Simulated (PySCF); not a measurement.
# C₂HF₅O₃S: NMR shifts and electronic excitations in gas and solvents, part 2 of 2

PySCF 2.14.0. Atoms count from 0.

## (5) Excited states and response: CAM-B3LYP/def2-SVPD

Job settings and geometry (Å):

```
{"job": {"kind": "uv", "xc": "CAM-B3LYP", "basis": "def2-SVPD", "dynamic": true, "nstates": 6, "ntriplets": 0}, "charge": 0, "multiplicity": 1}
O      1.194322    -1.074041     1.574895
S      1.192185    -0.538298     0.233923
O      1.285460    -1.329932    -0.961557
O      2.311398     0.614792     0.137963
C     -0.312990     0.541084     0.071354
F     -0.152016     1.334544    -0.980696
F     -0.392233     1.274938     1.181603
C     -1.618667    -0.267580    -0.101109
F     -1.659281    -0.815478    -1.300099
F     -2.651397     0.549353     0.039164
F     -1.688094    -1.215855     0.819375
H      2.531533     0.897380     1.040819
```

Level: TDDFT CAM-B3LYP/def2-SVPD, vertical, gas phase, core orbitals frozen in the response.

The program printed:

```text
coarse grid: 13104 points
cycle   1  E = -1198.2239551672  dE =  3.028e+00  |g| = 1.707e+00  |ddm| = 4.571e+00
cycle   2  E = -1197.4518237427  dE =  7.721e-01  |g| = 2.775e+00  |ddm| = 4.085e+00
cycle   3  E = -1198.7676043796  dE = -1.316e+00  |g| = 1.931e-01  |ddm| = 2.590e+00
cycle   4  E = -1198.7714950437  dE = -3.891e-03  |g| = 1.329e-01  |ddm| = 3.039e-01
cycle   5  E = -1198.7745645232  dE = -3.069e-03  |g| = 2.426e-02  |ddm| = 1.383e-01
cycle   6  E = -1198.7746738181  dE = -1.093e-04  |g| = 6.115e-03  |ddm| = 3.407e-02
cycle   7  E = -1198.7746809412  dE = -7.123e-06  |g| = 1.849e-03  |ddm| = 8.250e-03
final grid: 131184 points
cycle   8  E = -1198.9338448743  dE = -3.572e-05  |g| = 4.600e-03  |ddm| = 5.153e-02
cycle   9  E = -1198.9338427681  dE =  2.106e-06  |g| = 5.920e-03  |ddm| = 8.395e-03
cycle  10  E = -1198.9338482130  dE = -5.445e-06  |g| = 5.005e-04  |ddm| = 4.533e-03
cycle  11  E = -1198.9338482427  dE = -2.973e-08  |g| = 3.346e-04  |ddm| = 7.484e-04
cycle  12  E = -1198.9338482626  dE = -1.987e-08  |g| = 7.562e-05  |ddm| = 3.343e-04
cycle  13  E = -1198.9338482638  dE = -1.166e-09  |g| = 2.037e-05  |ddm| = 9.467e-05
cycle  14  E = -1198.9338482638  dE = -7.867e-11  |g| = 8.163e-06  |ddm| = 3.092e-05
converged SCF energy = -1198.9338482638

Static polarisability (au): isotropic 59.652, principal 56.411 58.649 63.897

Singlet excitations
state   eV       nm        f      main configurations
  1   8.2915    149.5   0.05241   H->L 0.66, H->L+1 0.16
  2   8.4273    147.1   0.01733   H-1->L 0.67, H->L+1 0.10
  3   8.7366    141.9   0.01366   H->L+1 0.30, H-2->L 0.28, H-1->L+1 0.09
  4   8.9417    138.7   0.02417   H-1->L+1 0.29, H->L+1 0.18, H->L 0.10
  5   9.0156    137.5   0.00920   H-2->L 0.29, H->L+2 0.17, H-1->L+1 0.13
  6   9.2030    134.7   0.00725   H-2->L+1 0.44, H-1->L+1 0.10
```

Run time: 2.8 min. Hardware: 1 thread of Arm Neoverse N1, shared host; peak memory 1.2 GiB.

Frontier orbitals and where they lie:

```tsv
orbital	eV	atoms
HOMO−3	-12.78	O3 32 %, O2 31 %, O0 19 %
HOMO−2	-12.27	O0 42 %, O2 39 %, S1 11 %
HOMO−1	-11.77	O0 45 %, O2 35 %, S1 7 %
HOMO	-11.54	O2 26 %, O0 24 %, C4 12 %
LUMO	0.05	S1 29 %, O3 22 %, H11 17 %
LUMO+1	1.04	S1 31 %, O3 12 %, O0 10 %
LUMO+2	1.37	S1 35 %, F6 11 %, O2 10 %
```

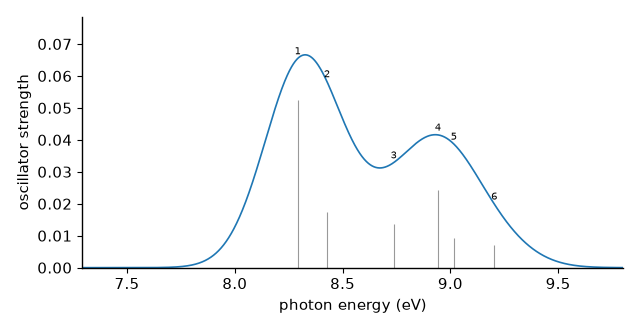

Absorption spectrum from the 6 singlet states computed; above the last one it falls off for lack of states. Lines are broadened to a width of 0.40 eV (Gaussian).

Ground-state properties from the same run:

```tsv
property	computed
dipole moment (D)	2.63
polarisability (Å³)	8.84
HOMO–LUMO gap (eV)	11.60
−ε(HOMO) (eV)	11.54
C6 with itself (au)	1992
```

## (6) TDDFT and polarisability: CAM-B3LYP/def2-SVPD in acetone

Settings changed since step 5:

```diff
@@ -1,2 +1,2 @@
-{"job": {"kind": "uv", "xc": "CAM-B3LYP", "basis": "def2-SVPD", "dynamic": true, "nstates": 6, "ntriplets": 0}, "charge": 0, "multiplicity": 1}
+{"job": {"kind": "uv", "xc": "CAM-B3LYP", "basis": "def2-SVPD", "solvent": "acetone", "nstates": 6, "ntriplets": 0}, "charge": 0, "multiplicity": 1}
 O      1.194322    -1.074041     1.574895
```

Method: TDDFT CAM-B3LYP/def2-SVPD, vertical, IEF-PCM acetone (non-equilibrium linear response), core orbitals frozen in the response.

The program printed:

```text
coarse grid: 13104 points
cycle   1  E = -1198.2529012176  dE =  2.999e+00  |g| = 1.683e+00  |ddm| = 4.572e+00
cycle   2  E = -1197.6037978543  dE =  6.491e-01  |g| = 2.629e+00  |ddm| = 3.960e+00
cycle   3  E = -1198.7824574377  dE = -1.179e+00  |g| = 1.486e-01  |ddm| = 2.433e+00
cycle   4  E = -1198.7846113108  dE = -2.154e-03  |g| = 1.070e-01  |ddm| = 2.475e-01
cycle   5  E = -1198.7865847621  dE = -1.973e-03  |g| = 2.102e-02  |ddm| = 1.106e-01
cycle   6  E = -1198.7866628493  dE = -7.809e-05  |g| = 5.368e-03  |ddm| = 2.694e-02
cycle   7  E = -1198.7866683300  dE = -5.481e-06  |g| = 1.595e-03  |ddm| = 7.289e-03
final grid: 131184 points
cycle   8  E = -1198.9457699901  dE = -3.579e-05  |g| = 4.639e-03  |ddm| = 5.159e-02
cycle   9  E = -1198.9457682971  dE =  1.693e-06  |g| = 5.770e-03  |ddm| = 8.179e-03
cycle  10  E = -1198.9457733578  dE = -5.061e-06  |g| = 3.378e-04  |ddm| = 4.336e-03
cycle  11  E = -1198.9457733721  dE = -1.427e-08  |g| = 2.476e-04  |ddm| = 6.611e-04
cycle  12  E = -1198.9457733830  dE = -1.092e-08  |g| = 6.404e-05  |ddm| = 2.449e-04
cycle  13  E = -1198.9457733838  dE = -7.908e-10  |g| = 1.630e-05  |ddm| = 7.682e-05
converged SCF energy = -1198.9457733838

Static polarisability (au): isotropic 74.928, principal 71.816 75.650 77.319

Singlet excitations
state   eV       nm        f      main configurations
  1   8.5025    145.8   0.07127   H->L 0.49, H->L+1 0.35
  2   8.6784    142.9   0.00029   H-1->L 0.63, H->L+1 0.09
  3   8.8874    139.5   0.04438   H-1->L+1 0.23, H->L+1 0.20, H->L 0.15
  4   9.0231    137.4   0.07289   H-1->L+1 0.27, H->L 0.15, H-1->L 0.14
  5   9.1591    135.4   0.00762   H->L+2 0.27, H-2->L 0.27
  6   9.2671    133.8   0.00567   H-2->L+1 0.56
```

It took 2.2 min on 1 thread of Arm Neoverse N1, shared host; peak memory 1.3 GiB.

This run: HOMO -11.44 eV, LUMO 0.53 eV; lowest singlet 8.50 eV.

## (7) Excited states and response: CAM-B3LYP/def2-SVPD in cyclohexane

Settings changed since step 6:

```diff
@@ -1,2 +1,2 @@
-{"job": {"kind": "uv", "xc": "CAM-B3LYP", "basis": "def2-SVPD", "solvent": "acetone", "nstates": 6, "ntriplets": 0}, "charge": 0, "multiplicity": 1}
+{"job": {"kind": "uv", "xc": "CAM-B3LYP", "basis": "def2-SVPD", "solvent": "cyclohexane", "nstates": 6, "ntriplets": 0}, "charge": 0, "multiplicity": 1}
 O      1.194322    -1.074041     1.574895
```

Method: TDDFT CAM-B3LYP/def2-SVPD, vertical, IEF-PCM cyclohexane (non-equilibrium linear response), core orbitals frozen in the response.

The program printed:

```text
coarse grid: 13104 points
cycle   1  E = -1198.2360643595  dE =  3.016e+00  |g| = 1.698e+00  |ddm| = 4.571e+00
cycle   2  E = -1197.5199085133  dE =  7.162e-01  |g| = 2.711e+00  |ddm| = 4.023e+00
cycle   3  E = -1198.7739526312  dE = -1.254e+00  |g| = 1.705e-01  |ddm| = 2.515e+00
cycle   4  E = -1198.7768563785  dE = -2.904e-03  |g| = 1.208e-01  |ddm| = 2.759e-01
cycle   5  E = -1198.7793833540  dE = -2.527e-03  |g| = 2.262e-02  |ddm| = 1.249e-01
cycle   6  E = -1198.7794762844  dE = -9.293e-05  |g| = 5.721e-03  |ddm| = 3.060e-02
cycle   7  E = -1198.7794825651  dE = -6.281e-06  |g| = 1.645e-03  |ddm| = 7.757e-03
final grid: 131184 points
cycle   8  E = -1198.9386213041  dE = -3.587e-05  |g| = 4.539e-03  |ddm| = 5.157e-02
cycle   9  E = -1198.9386197134  dE =  1.591e-06  |g| = 5.636e-03  |ddm| = 8.047e-03
cycle  10  E = -1198.9386245270  dE = -4.814e-06  |g| = 3.183e-04  |ddm| = 4.212e-03
cycle  11  E = -1198.9386245423  dE = -1.533e-08  |g| = 2.054e-04  |ddm| = 6.639e-04
cycle  12  E = -1198.9386245500  dE = -7.627e-09  |g| = 6.182e-05  |ddm| = 2.177e-04
cycle  13  E = -1198.9386245507  dE = -6.999e-10  |g| = 1.377e-05  |ddm| = 7.310e-05
converged SCF energy = -1198.9386245507

Static polarisability (au): isotropic 65.354, principal 62.056 64.785 69.221

Singlet excitations
state   eV       nm        f      main configurations
  1   8.3895    147.8   0.07666   H->L 0.62, H->L+1 0.23
  2   8.5430    145.1   0.00677   H-1->L 0.68, H->L+1 0.09
  3   8.8116    140.7   0.03256   H->L+1 0.29, H-2->L 0.19, H-1->L+1 0.15
  4   8.9809    138.1   0.04965   H-1->L+1 0.33, H->L+1 0.14, H->L 0.11
  5   9.0811    136.5   0.01068   H-2->L 0.32, H->L+2 0.21
  6   9.2328    134.3   0.00829   H-2->L+1 0.55
```

Run time: 2.2 min. Hardware: 1 thread of Arm Neoverse N1, shared host; peak memory 1.3 GiB.

In short: HOMO -11.49 eV, LUMO 0.29 eV; lowest singlet 8.39 eV.

## (8) Comparing the runs: NMR shifts

Shifts (ppm) of some atoms, chosen among heavy atoms and hydrogens apart, means over like atoms, with basis size and wall time:

```tsv
run	H11	O0	O3	S1	F8	F5	functions	time
PBE0/pcSseg-1 in acetone	6.25	238.1	210.5	313	-87.7	-125.6	199	58 s
PBE0/pcSseg-1 in cyclohexane	5.50	238.9	205.4	312	-88.9	-128.3	199	55 s
```

The continuum's effect on the ground state:

```tsv
solvent	ε	polarisation energy (Eh)	μ (D)
cyclohexane	2.02	-0.0051	2.91
acetone	20.49	-0.0136	3.31
```

## (9) Run by run: electronic excitations

Excitations and ground-state properties, with basis size and wall time:

```tsv
run	lowest singlet (eV)	brightest (eV)	f	gap (eV)	α (Å³)	μ (D)	functions	time
CAM-B3LYP/def2-SVPD	8.29	8.29	0.052	11.60	8.84	2.63	259	2.8 min
CAM-B3LYP/def2-SVPD in acetone	8.50	9.02	0.073	11.97	11.10	3.41	259	2.2 min
CAM-B3LYP/def2-SVPD in cyclohexane	8.39	8.39	0.077	11.78	9.68	2.92	259	2.2 min
```

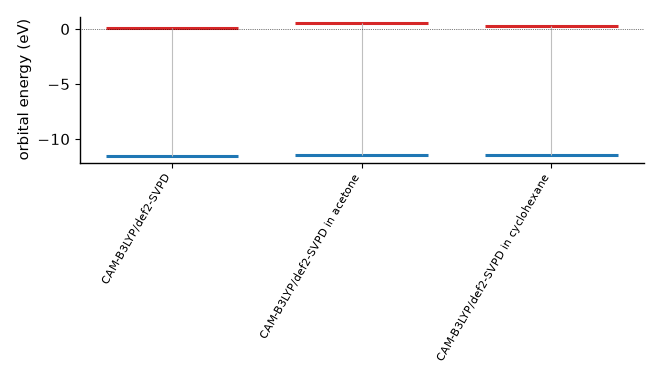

HOMO (blue) and LUMO (red) run by run.

The continuum's effect on the ground state:

```tsv
solvent	ε	polarisation energy (Eh)	μ (D)
cyclohexane	2.02	-0.0050	2.92
acetone	20.49	-0.0137	3.41
```

## (10) Outcome

What follows sums up all 2 parts.

| quantity | value |
| --- | --- |
| point group | C1 |
| rotational constants (main isotopes) | 1.60, 0.83, 0.79 GHz |
| ¹³C shifts against TMS (PBE0/pcSseg-1, acetone) | 123.6, 118.8 ppm |
| ¹H shifts against TMS (PBE0/pcSseg-1, acetone) | 6.25 ppm |
| ¹⁷O shifts against H2O (PBE0/pcSseg-1, acetone, means over atoms taken as alike) | 238.1, 210.5 ppm |
| ³³S shifts against CS2 (PBE0/pcSseg-1, acetone) | 313 ppm |
| ¹⁹F shifts against CFCl3 (PBE0/pcSseg-1, acetone, means over atoms taken as alike) | -87.7, -125.6 ppm |
| lowest singlet (CAM-B3LYP/def2-SVPD) | 8.29 eV (150 nm), f = 0.052 |
| range of the shift of O3 | 205.4 to 210.5 ppm |
| range of the lowest singlet | 8.29 to 8.50 eV |

**Reading.** Relaxing lowered the energy by 0.203 eV in 7 steps; the close pair that moved most is C4–C7, from 1.510 to 1.545 Å. At PBE0/pcSseg-1: The widest tensor belongs to S1: span 359 ppm, with a paramagnetic part of -869 ppm. The lowest singlet, at 8.29 eV, is HOMO→LUMO 0.66, HOMO→LUMO+1 0.16 and is bright. In ppm, O3 moves most: its shift spreads over 5.1 ppm, from 205.4 (PBE0/pcSseg-1 in cyclohexane) to 210.5 (PBE0/pcSseg-1 in acetone). Most of that comes from the computed reference, not from the atom's own shielding. The continuum holds electrostatics alone: no hydrogen bonds to the solvent, and the gas-phase geometry is kept. The lowest singlet runs from 8.29 eV (CAM-B3LYP/def2-SVPD) to 8.50 eV (CAM-B3LYP/def2-SVPD in acetone), while the orbital gap spans 11.60 to 11.97 eV. The lowest state need not be the same one in every run.
